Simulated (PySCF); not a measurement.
## Electronic structure of C$_{7}$H$_{9}$BSi (SMILES C#CC1=C[C@H]([SiH3])BC1=C) in real space

Input

```
{"job": {"kind": "nmr", "xc": "PBE0", "basis": "pcSseg-1"}, "charge": 0, "multiplicity": 1}
C     -2.939361     1.857218    -0.908223
C     -2.001280     1.256021    -0.458268
C     -0.917393     0.506886     0.038758
C      0.138177     0.998409     0.714656
C      1.162892    -0.036332     1.042042
Si     2.682627     0.286393    -0.096160
B      0.488848    -1.381086     0.617965
C     -0.816993    -0.954975    -0.120240
C     -1.720793    -1.690374    -0.778629
H     -3.750499     2.401884    -1.289812
H      0.265256     2.038487     0.973342
H      1.539995     0.053621     2.062601
H      2.293971     0.170145    -1.502715
H      3.155371     1.648806     0.167881
H      3.741248    -0.674122     0.219620
H      0.871031    -2.465034     0.815085
H     -2.589912    -1.250663    -1.246787
H     -1.611944    -2.758968    -0.869437
```

Launched as:

```sh
OMP_NUM_THREADS=1 python probes_run.py task.json out
```

Geometry: GFN2-xTB.

These are results of PBE0/pcSseg-1, SCF density, gas phase, non-relativistic in PySCF 2.14.0, not measurements.

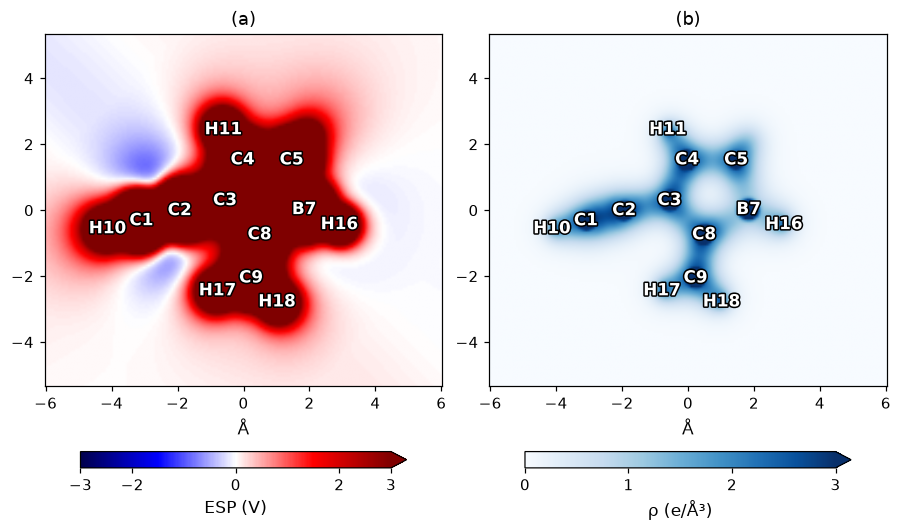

Figure 1. (a) molecular electrostatic potential; (b) electron density on the plane of atoms C8, C9 and H17.

> Interpret the plot.

Atoms in the plane: C, B and H. C–C (1.20 Å): the density is about 2.7 e/Å³ at the midpoint. C–B (1.56 Å): ρ is about 1.4 e/Å³ halfway. C–H (1.05 Å): ρ is about 2.1 e/Å³ halfway. C–C (1.34 Å): ρ at the midpoint is about 2.3 e/Å³. B–H (1.17 Å): the density is about 1.3 e/Å³ at the midpoint. In this plane, outside the dense part of the molecule, the potential is most negative (−0.8 V) near C1.

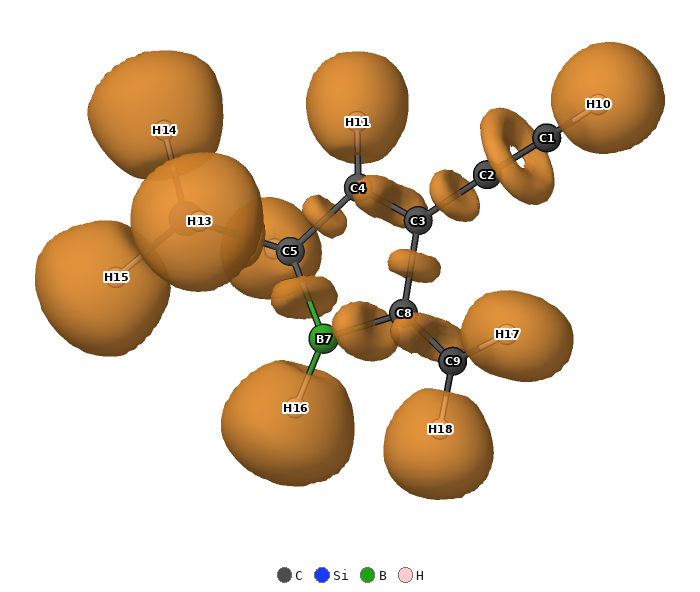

Figure 2. Isosurface of the ELF at 0.85 (orange), seen at a tilt. Core shells and regions of very low density are left out.

> Identify the bonds, lone pairs and shells in this picture.

The surface consists of two regions between bonded B–C atoms (shared pairs), six regions between bonded C–C atoms (shared pairs), one region between bonded C–Si atoms (shared pairs) and nine regions around hydrogen nuclei. Along the contacts the grid gives the following. C–C (1.20 Å): the ELF peaks at about 0.85 between the atoms (a multiple bond). C–B (1.56 Å): the ELF peaks at about 1 between the atoms: a shared electron pair.

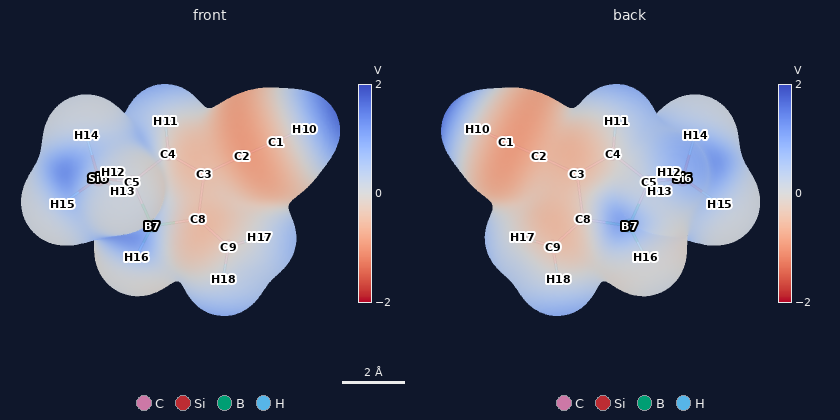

Figure 3. The electrostatic potential painted on the density surface at 0.002 e/bohr³, seen from the front and from behind; the colour scale runs from red (negative) to blue (positive).

> Where is the surface potential most negative and most positive?

The most negative region (about −0.9 V, or −21 kcal/mol for a unit charge) lies over C1 and C2, the most positive (about +1.5 V, or +35 kcal/mol for a unit charge) over H10.

> How polar is the molecule by this calculation?

Its dipole moment is 0.23 D.

The PBE0/pcSseg-1 NMR shielding run behind this (18 atoms in its input) took 2.3 min of wall time on one thread of Intel Xeon at 2.5 GHz, with a peak memory of 0.93 GiB. The host was shared with other jobs.
